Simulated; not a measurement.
# BeAl2Tl2: one candidate structure, part 2 of 2

Where does BeAl2Tl2 go from the start given, YAl2Si2 type (P-3m1, No. 164)?

DFT PBE, scalar-relativistic, plane waves, PAW. Earlier steps stand in the parts before.

## Step 4: Relaxing cell and atoms

Contents of input.yaml:

```yaml
crystal:
  lattice:
    - [4.168978244, 0.0, 0.0]
    - [-2.084489122, 3.6104410671, 0.0]
    - [0.0, 0.0, 7.4781261301]
  atoms:
    - { symbol: Be, position: [0.0, 0.0, 0.0] }
    - { symbol: Al, position: [0.3333333333, 0.6666666667, 0.5806847569] }
    - { symbol: Al, position: [0.6666666667, 0.3333333333, 0.4193152431] }
    - { symbol: Tl, position: [0.3333333333, 0.6666666667, 0.1691007744] }
    - { symbol: Tl, position: [0.6666666667, 0.3333333333, 0.8308992256] }
basis:
  ecutwfc: 420
kpoints:
  mp_grid: { grid: [12, 12, 6] }
hamiltonian:
  xc: pbe
scf:
  occupations: { method: gaussian, width: 0.1 }
output:
  forces: true
  stress: true
  eigenvalues: true
  write_density: true
  write_potential: true
  elf: true
  volumetric_format: npy
relax:
  adjacent_minimum: "off"
  f_tol: 0.01
  max_steps: 80
  cell: { stress_tol: 0.05 }
```

Command:

```sh
$ dft run input.yaml --threads 1 --pin off --max-ram 2560MiB --backend cpu --events-out ev --progress --plain --runs-dir out
```

Standard output, shortened:

```text
Warning: RAYON_NUM_THREADS=1 ignored (pool sized by the plan → 1); use --threads N
[...]
Pseudopotentials: kind: paw
Pseudopotential: Be, paw, valence charge 2, recommended cutoff 420 eV (normal), Be.paw
Pseudopotential: Al, paw, valence charge 3, recommended cutoff 420 eV (normal), Al.paw
Pseudopotential: Tl, paw, valence charge 13, recommended cutoff 420 eV (normal), Tl.paw
Functional definition: PBE
[...]
Crystal: 5 atoms, lattice volume = 112.560 Å³
Basis set: ecut = 420 eV, 2191 PW (Γ), exchange–correlation on 60×60×100 points (8 copies of the dense FFT grid, shifted against one another)
Bands: 22, of which v1, the nominal top of the filled ones, is band 17 counted from 1 (16 counted from 0)
Symmetry: 12 space group operations
Space group: P-3m1 (ITA 164), of the structure as read, at distance tolerance 4.8e-5 Å
k-points: 100 of 864
[...]
  P = ⅓ Tr σ = -0.0099 GPa (-0.099 kbar)
--- Band table (eV; the first three rows and the last of 100) ---
[... band rows left out ...]
[...]
--- Relaxed structure (4 steps of the walk, 4 accepted, 1 SCFs on fresh bases) ---
  F+E_penalty+E_count = -24053.42096128 eV   max|allowed force component| = 6.389e-3 eV/Å   (the final SCF, on the basis selected at the relaxed cell)
  cell:  # Å, volume = 111.1814 Å³
    - [4.103831159643356, -2.6606997695275894e-33, 1.153419902297839e-18]
    - [-2.051915579821678, 3.5540220370932984, -5.767099511489222e-19]
    - [2.068952871797502e-18, 1.1931609681323051e-33, 7.622937253269818]
  atoms:
    - { symbol: Be, position: [-3.8221835909137825e-35, -1.600300275162682e-35, 1.9137773859154316e-19] }
    - { symbol: Al, position: [0.3333333333333333, 0.6666666666666666, 0.5857828743777815] }
    - { symbol: Al, position: [0.6666666666666665, 0.3333333333333333, 0.41421712562221846] }
    - { symbol: Tl, position: [0.3333333333333333, 0.6666666666666666, 0.17329804335629503] }
    - { symbol: Tl, position: [0.6666666666666665, 0.3333333333333333, 0.8267019566437049] }
```

Wall time 72 s (1 thread of Arm Neoverse V1, shared host); peak memory 0.5 GiB.

The steps of the relaxation:

```
step  E - E(step 1) (eV/cell)  largest force component (eV/Å)  pressure (GPa)  volume (Å³)
   1                   0.0000                          0.1316           -0.20       112.56
   2                  -0.0099                          0.1877            0.07       111.09
   3                  -0.0193                          0.0087           -0.04       111.25
   4                  -0.0195                          0.0064           -0.01       111.18
   5                  -0.0192                          0.0064           -0.01       111.18
```

Step 1 is the start. Step 5 repeats the geometry before it on a plane-wave basis chosen anew for that cell, so its energy need not be comparable with the rows above.

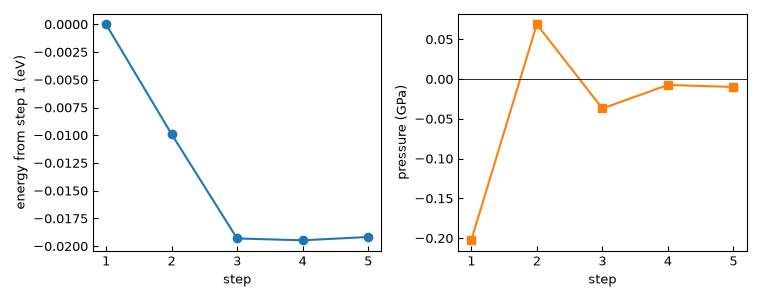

Energy and pressure along the relaxation.

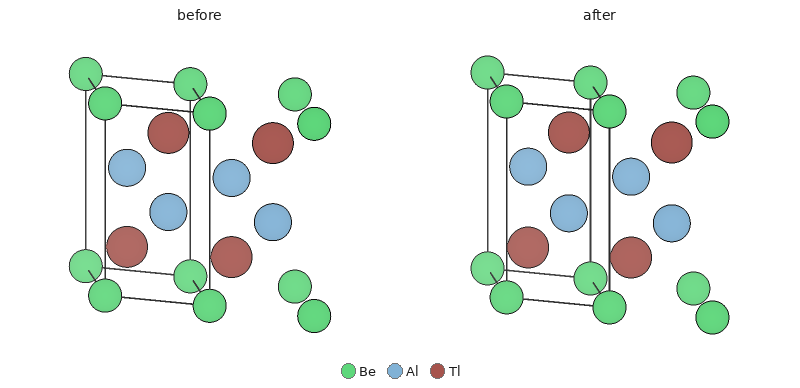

Before and after, at one scale.

|  | before | after | change |
| --- | --- | --- | --- |
| a (Å) | 4.169 | 4.104 | -1.6 % |
| b (Å) | 4.169 | 4.104 | -1.6 % |
| c (Å) | 7.478 | 7.623 | +1.9 % |
| volume (Å³/atom) | 22.51 | 22.24 | -1.2 % |
| shortest distance (Å) | 2.693 | 2.706 | +0.5 % |
| space group (0.01 Å) | P-3m1 | P-3m1 | same |

The run keeps the 12 symmetry operations of the start, so it could not have lowered the symmetry.

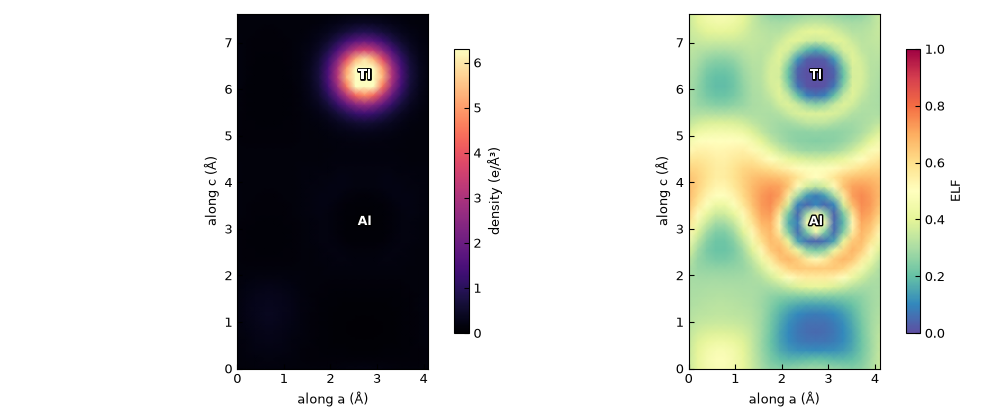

Density (left) and ELF (right) in a lattice plane of the grid's cell (edges 4.10 and 7.62 Å, at 0.333 of the third edge), which holds Al and Tl. Only atoms in the plane are labelled; the density scale stops at 6.30 e/Å³. Both are smooth fields of the valence electrons: close to the nuclei they are not physical.

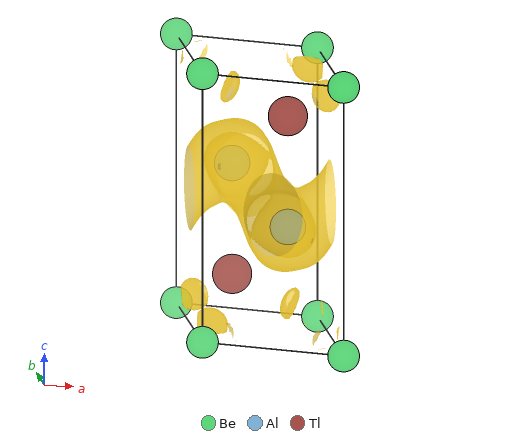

Surface of ELF = 0.57, drawn in one cell.

Maxima of ELF outside the ion cores: 0.85 on the Al–Al line, 1.2 Å from Al; 0.63 on the Be–Tl line, 0.9 Å from Be.

## Step 5: Changed: mp_grid.grid [10, 10, 5]

Contents of input.yaml:

```yaml
crystal:
  lattice:
    - [4.1038311596, 0.0, 0.0]
    - [-2.0519155798, 3.5540220371, 0.0]
    - [0.0, 0.0, 7.6229372533]
  atoms:
    - { symbol: Be, position: [0.0, 0.0, 0.0] }
    - { symbol: Al, position: [0.3333333333, 0.6666666667, 0.5857828744] }
    - { symbol: Al, position: [0.6666666667, 0.3333333333, 0.4142171256] }
    - { symbol: Tl, position: [0.3333333333, 0.6666666667, 0.1732980434] }
    - { symbol: Tl, position: [0.6666666667, 0.3333333333, 0.8267019566] }
basis:
  ecutwfc: 420
kpoints:
  mp_grid: { grid: [10, 10, 5] }
hamiltonian:
  xc: pbe
scf:
  occupations: { method: gaussian, width: 0.1 }
output:
  forces: true
  eigenvalues: true
  stress: true
```

Command:

```sh
$ dft run input.yaml --threads 1 --pin off --max-ram 2560MiB --backend cpu --events-out ev --progress --plain --runs-dir out
```

Standard output, shortened:

```text
Warning: RAYON_NUM_THREADS=1 ignored (pool sized by the plan → 1); use --threads N
[...]
[... 5 set-up lines as earlier in the session ...]
[...]
Crystal: 5 atoms, lattice volume = 111.181 Å³
Basis set: ecut = 420 eV, 2161 PW (Γ), exchange–correlation on 60×60×108 points (8 copies of the dense FFT grid, shifted against one another)
Bands: 22, of which v1, the nominal top of the filled ones, is band 17 counted from 1 (16 counted from 0)
[... 2 set-up lines as earlier in the session ...]
k-points: 58 of 500
[...]
SCF iter   1: F=—  HF=-24053.399211 eV  |F-HF|=—  |Δ(HF+E_count)|=         —  Δρ=2.00e-3  dr2=7.31e-3  ethr=1.77e-3  ⟨swp⟩=6.9  Hψ=6740  notcnv=0
[...]
SCF iter   7: F=-24053.399007 eV  HF=-24053.399007 eV  |F-HF|=3.91e-9  |Δ(HF+E_count)|=   1.42e-8  Δρ=4.31e-6  dr2=3.54e-8  ethr=2.94e-10  ⟨swp⟩=6.1  Hψ=4911  notcnv=0
[...]
SCF converged after 7 iterations
Free energy (F): -24053.399007 eV
[...]
E sigma→0 (E₀):  -24053.391258 eV
Entropy (-TS):   -0.015498 eV (-3.100 meV/atom)
Fermi energy:    7.784664 eV
[...]
--- Forces (eV/Å), atoms counted from 1 ---
  atom   1  Be     0.00000000     0.00000000     0.00000000
  atom   2  Al     0.00000000    -0.00000000     0.00281660
  atom   3  Al     0.00000000     0.00000000    -0.00281660
  atom   4  Tl     0.00000000    -0.00000000    -0.00864555
  atom   5  Tl     0.00000000     0.00000000     0.00864555
[...]
--- Stress (GPa, compression-positive) ---
       -0.170405       0.000000       0.000000
       -0.000000      -0.170405      -0.000000
        0.000000       0.000000       0.574253
  P = ⅓ Tr σ = 0.0778 GPa (0.778 kbar)
--- Band table (eV; the first three rows and the last of 58) ---
[... band rows left out ...]
[...]
```

Run time: 7.1 s. Hardware: 1 thread of Arm Neoverse V1, shared host; peak memory 0.4 GiB.

```
    run     ending  energy change  pressure (GPa)  gap (eV)  force (eV/Å)  cycles   time
 step 4  converged              0             0.0      0.00          0.01       -   72 s
variant  converged  +4.4 meV/atom             0.1      0.00          0.01       7  7.1 s
```

Changing the k-point mesh moves the energy by +4.4 meV/atom. The energy is not variational in the mesh, so the sign tells nothing. These settings are too coarse to quote as the system's properties.

## Step 6: Results

The summary covers parts 1 to 2. Changes of volume or cell count from the first structure of part 1.

Formation energies count from the elements, computed with the same settings in runs not shown here.

```
                          quantity                                                                       value
                              cell  a = 4.104 Å, b = 4.104 Å, c = 7.623 Å, α = 90.00°, β = 90.00°, γ = 120.00°
                       space group                                                             P-3m1 (No. 164)
                            volume                                                               22.24 Å³/atom
                   gap on the mesh                                                                none (metal)
formation energy from the elements                                                              +0.532 eV/atom
```

What this shows: The space group stayed P-3m1, and from the first guess the volume went from 21.31 to 22.24 Å³/atom. The formation energy of +0.53 eV/atom is positive, so the elements lie lower than this structure; another structure of the compound can lie lower. Spin-orbit coupling is left out for Tl.
